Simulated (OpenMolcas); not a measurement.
Multiconfigurational calculation for Pa⁴⁺ complex

- system: Pa⁴⁺ with 8 ligands (Cl; square antiprism, 2.77 Å), neutralised by 8 outer point charges of +0.5 e, whose field is part of the energies.
- method: state-averaged CASSCF, active space 1 electron in the shell 5f, basis ANO-RCC-VDZP on the metal and ANO-RCC-VDZP on the ligands, DKH2 scalar Hamiltonian, spin-orbit coupling by RASSI with atomic mean-field integrals (OpenMolcas)

### Input file
```
&GATEWAY
Coord
9

Pa 0.0 0.0 0.0
Cl 2.207118 0.914218 1.402047
Cl -0.914218 2.207118 1.402047
Cl -2.207118 -0.914218 1.402047
Cl 0.914218 -2.207118 1.402047
Cl 2.207118 -0.914218 -1.402047
Cl 0.914218 2.207118 -1.402047
Cl -2.207118 0.914218 -1.402047
Cl -0.914218 -2.207118 -1.402047
Basis=Pa.ANO-RCC-VDZP,Cl.ANO-RCC-VDZP
Group=NoSym
NoMove
AngMom=0.0 0.0 0.0
AMFI
RICD
XField
8 Angstrom 0
4.278781 1.772329 2.718048 0.500000
-1.772329 4.278781 2.718048 0.500000
-4.278781 -1.772329 2.718048 0.500000
1.772329 -4.278781 2.718048 0.500000
4.278781 -1.772329 -2.718048 0.500000
1.772329 4.278781 -2.718048 0.500000
-4.278781 1.772329 -2.718048 0.500000
-1.772329 -4.278781 -2.718048 0.500000
&SEWARD
&RASSCF
FileOrb=start.orb
Symmetry=1
Spin=2
nActEl=1 0 0
Inactive=115
Ras2=7
CIRoot=7 7 1
SDav=7
CIMx=300
Iter=150 100
PrWF=0.3
OrbListing=Nothing
MaxOrb=0
LevShft=1.0
>>> COPY $Project.JobIph JOB001
&RASSI
NrOfJobIphs=1 7
1 2 3 4 5 6 7
IphNames
JOB001
EJob
SpinOrbit
DIPRint=1.0
SOCoupling=1000.0
Subsets=2
Property=9
'ANGMOM' 1 'ANGMOM' 2 'ANGMOM' 3 'MLTPL  1' 1 'MLTPL  1' 2 'MLTPL  1' 3
'AMFI' 1 'AMFI' 2 'AMFI' 3
SOProperty=3
'ANGMOM' 1 'ANGMOM' 2 'ANGMOM' 3
```

The file start.orb holds starting orbitals from an earlier step. A driver script formed the levels outside the program, from RASSI's spin-orbit matrix and the active-space energies, averaged over the components of each term or state.

Command:
```bash
OMP_NUM_THREADS=1 MOLCAS_MEM=2457 MOLCAS_PROJECT=a pymolcas a.inp > a.log  # once for each step of the input, in one work folder
```

### Log (extracts)
```
--- SEWARD ---
Basis set label: PA.ANO-RCC...8S7P5D3F1G.

      Electronic valence basis set:
      ------------------
      Associated Effective Charge  91.000000 au
      Associated Actual Charge     91.000000 au
      Nuclear Model: Point charge

      Shell  nPrim  nBasis  Cartesian Spherical Contaminant
         s      27       8        X
         p      24       7        X
         d      18       5                 X
         f      14       3                 X
         g       6       1                 X
                  Relativistic Douglas-Kroll-Hess integrals:
                    - DKH order of Hamiltonian: 2
                    - DKH order of Properties : 0
                  Atomic mean-field integrals
--- RASSCF ---
Wave function specifications:
      -----------------------------

      Number of closed shell electrons         230
      Number of electrons in active shells       1
      Max number of holes in RAS1 space          0
      Max nr of electrons in RAS3 space          0
      Number of inactive orbitals              115
      Number of active orbitals                  7
      Number of secondary orbitals             106
      Spin quantum number                      0.5
      State symmetry                             1
Orbital specifications:
      -----------------------

      Symmetry species                           1
                                                 a
      Frozen orbitals                            0
      Inactive orbitals                        115
      Active orbitals                            7
      RAS1 orbitals                              0
      RAS2 orbitals                              7
      RAS3 orbitals                              0
      Secondary orbitals                       106
      Deleted orbitals                           0
      Number of basis functions                228
      Number of CSFs                             7
      Number of root(s) required                 7
      Iter CI   SX   CI       RASSCF       Energy    max ROT     max BLB   max BLB  Level Ln srch  Step   QN
          iter iter root      energy       change     param      element    value   shift minimum  type update
 Nr of preliminary CI iterations:   1
      Total energies have been shifted. Add               -30000.00 au
        1   1    9    0  -866.27749039    0.00E+00  -6.82E-02   42 146 1  1.80E-01*  0.89   0.00    SX    NO
        2   1   10    0  -866.82724248   -5.50E-01* -1.97E-02  102 135 1 -6.69E-02*  0.98   0.00    SX    NO
        3   1    9    0  -866.96224304   -1.35E-01* -1.14E-02  102 135 1 -3.92E-02*  1.01   0.00    SX    NO
        4   1    9    0  -866.99980013   -3.76E-02* -8.86E-03  102 135 1 -2.32E-02*  1.03   0.00    SX    NO
        5   1    9    0  -867.01306595   -1.33E-02* -1.15E-02  102 135 1 -1.43E-02*  1.03   2.50    LS   YES
        6   1    9    0  -867.02093752   -7.87E-03* -8.76E-03   42 146 1 -1.00E-02*  1.04   1.22    QN   YES
        7   1    8    0  -867.02244305   -1.51E-03* -5.66E-03   42 146 1 -4.48E-03*  1.04   1.67    LS   YES
        8   1    8    0  -867.02273286   -2.90E-04*  4.04E-03   43 156 1 -2.77E-03*  1.04   1.04    QN   YES
        9   1    8    0  -867.02298070   -2.48E-04*  2.48E-03   41 154 1 -1.74E-03*  1.04   1.62    LS   YES
       10   1    8    0  -867.02302325   -4.26E-05* -3.00E-03   42 146 1  1.40E-03*  1.04   1.01    QN   YES
        ...
       20   1    5    0  -867.02308126    8.34E-09  -3.02E-05   18 156 1 -1.68E-04*  1.04   0.42    LS   YES
       21   1    5    0  -867.02308127   -1.41E-08* -1.82E-04   18 156 1 -8.83E-05   1.04   2.50    QN   YES
       22   1    5    0  -867.02308129   -1.37E-08*  1.23E-04   18 156 1 -2.00E-05   1.04   1.20    QN   YES
       23   1    4    0  -867.02308129   -1.73E-09   1.85E-04   18 156 1  5.18E-06   1.04   2.50    LS   YES
      Convergence after 23 iterations
       24   1    4    0  -867.02308129    2.93E-09   1.85E-04   18 156 1  4.29E-05   1.04   2.50    LS   YES
      Natural orbitals and occupation numbers for root  1
      sym 1:  -0.000000   0.000000   0.000000   0.000000   1.000000   0.000000   0.000000
      Natural orbitals and occupation numbers for root  2
      sym 1:   0.000000   0.000000   1.000000  -0.000000   0.000000  -0.000000  -0.000000
      Natural orbitals and occupation numbers for root  3
      sym 1:  -0.000000   0.000000  -0.000000   1.000000   0.000000  -0.000000  -0.000000
::    RASSCF root number  1 Total energy: -30867.02650479
::    RASSCF root number  2 Total energy: -30867.02650479
::    RASSCF root number  3 Total energy: -30867.02459630
::    RASSCF root number  4 Total energy: -30867.02235048
::    RASSCF root number  5 Total energy: -30867.02235048
::    RASSCF root number  6 Total energy: -30867.01963108
::    RASSCF root number  7 Total energy: -30867.01963108
--- RASSI ---
SPIN-FREE ENERGIES:
  (Shifted by EMIN (a.u.) =     -30867.0265047870)

 SF State       Relative EMIN(au)   Rel lowest level(eV)    D:o, cm**(-1)

     1             0.0000000000        0.0000000000              0.0000
     2             0.0000000000        0.0000000000              0.0000
     3             0.0019084857        0.0519325405            418.8642
     4             0.0041543068        0.1130444476            911.7650
     5             0.0041543068        0.1130444476            911.7650
     6             0.0068737027        0.1870429793           1508.6034
     7             0.0068737076        0.1870431119           1508.6044
     Dipole printing threshold changed to   1.00000000E+00

++ Dipole transition strengths (spin-free states):
   -----------------------------------------------
     for osc. strength at least  1.00000000E+00

  ( Max oscillator strength is only    9.1360012246999868E-006 )
--
Eigenvalues of complex Hamiltonian:
   -----------------------------------
  (Shifted by EMIN (a.u.) =     -30867.0265047870)

 SO State       Relative EMIN(au)   Rel lowest level(eV)    D:o, cm**(-1)

     1            -0.0146943932        0.0000000000              0.0000
     2            -0.0146943932        0.0000000000              0.0000
     3            -0.0109191850        0.1027286487            828.5624
     4            -0.0109191850        0.1027286487            828.5624
     5            -0.0108940694        0.1034120779            834.0747
     6            -0.0108940694        0.1034120779            834.0747
     7             0.0127163590        0.7458845648           6015.9647
     8             0.0127163590        0.7458845648           6015.9647
     9             0.0140540228        0.7822842516           6309.5480
    10             0.0140540228        0.7822842516           6309.5480
    11             0.0157575659        0.8286400213           6683.4325
    12             0.0157575659        0.8286400213           6683.4325
    13             0.0179442095        0.8881416238           7163.3453
    14             0.0179442095        0.8881416238           7163.3453
Weights of the five most important spin-orbit-free states for each spin-orbit state.

 SO State  Total energy (au)           Spin-free states, spin, and weights
 -------------------------------------------------------------------------------------------------------
    1        -0.014694       3 0.5  0.3943    1 0.5  0.3029    2 0.5  0.3029    4 0.5  0.0000    5 0.5  0.0000
    2        -0.014694       3 0.5  0.3943    1 0.5  0.3029    2 0.5  0.3029    4 0.5  0.0000    5 0.5  0.0000
    3        -0.010919       4 0.5  0.4399    5 0.5  0.4399    6 0.5  0.0601    7 0.5  0.0601    1 0.5  0.0000
    4        -0.010919       4 0.5  0.4399    5 0.5  0.4399    6 0.5  0.0601    7 0.5  0.0601    1 0.5  0.0000
    5        -0.010894       7 0.5  0.2962    6 0.5  0.2962    2 0.5  0.2038    1 0.5  0.2038    5 0.5  0.0000
    6        -0.010894       7 0.5  0.2962    6 0.5  0.2962    2 0.5  0.2038    1 0.5  0.2038    5 0.5  0.0000
    7         0.012716       3 0.5  0.6057    1 0.5  0.1971    2 0.5  0.1971    5 0.5  0.0000    4 0.5  0.0000
    8         0.012716       3 0.5  0.6057    1 0.5  0.1971    2 0.5  0.1971    5 0.5  0.0000    4 0.5  0.0000
    9         0.014054       2 0.5  0.2962    1 0.5  0.2962    6 0.5  0.2038    7 0.5  0.2038    5 0.5  0.0000
   10         0.014054       2 0.5  0.2962    1 0.5  0.2962    6 0.5  0.2038    7 0.5  0.2038    5 0.5  0.0000
   11         0.015758       4 0.5  0.5000    5 0.5  0.5000    1 0.5  0.0000    2 0.5  0.0000    7 0.5  0.0000
   12         0.015758       4 0.5  0.5000    5 0.5  0.5000    1 0.5  0.0000    2 0.5  0.0000    7 0.5  0.0000
```

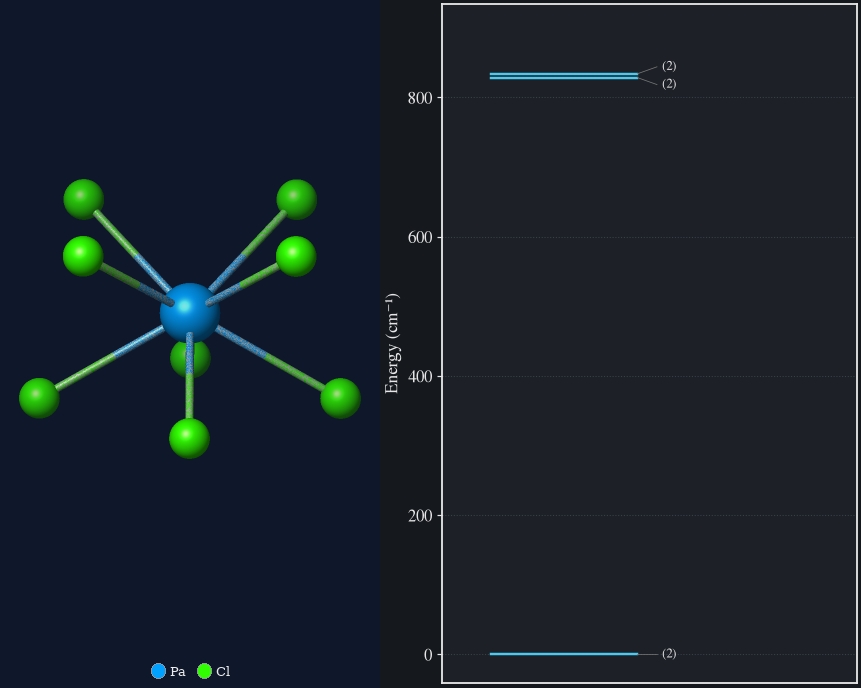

Fig. 1: Pa⁴⁺ (5f) with 8 ligands, Cl⁻, at 2.77 Å (arrangement: square antiprism, D4d), axial distortion 1.04, neutralised by outer point charges of +0.5 e, and its levels. Labels give the representation in O, Td, D4 or D3 as the site allows (double group for half-integer spin) where it could be assigned and, in brackets, the degeneracy; spin-free states, where drawn, share the zero of the spin-orbit levels. The ground level is a Kramers doublet, 100 % from states of spin multiplicity 2, effective J = 2.54, with |mJ| = 1/2 the largest share (100 %). Its principal g values are 0.77, 2.50 and 2.50, easy-plane. The next level lies at 829 cm⁻¹. The lowest J multiplet spreads over 834 cm⁻¹. The active orbitals hold 96 to 99 % metal character (Löwdin), and the Mulliken charge of the metal is +2.06.

### Summary

- outcome: converged
- energy of the lowest spin-free term: −30867.02650 hartree
- energy of the lowest spin-orbit level: −30867.04120 hartree
- largest spread among components of a term: 0.0 cm⁻¹
- hardware: 1 thread of Arm Neoverse V1, 24 GiB of memory available, shared host
- wall time: 4.1 min
- peak memory: 1.3 GiB

### Remarks

To bear in mind: covalent bonds, ligand orbitals missing from the active space; distances are set from ionic radii, not optimised.
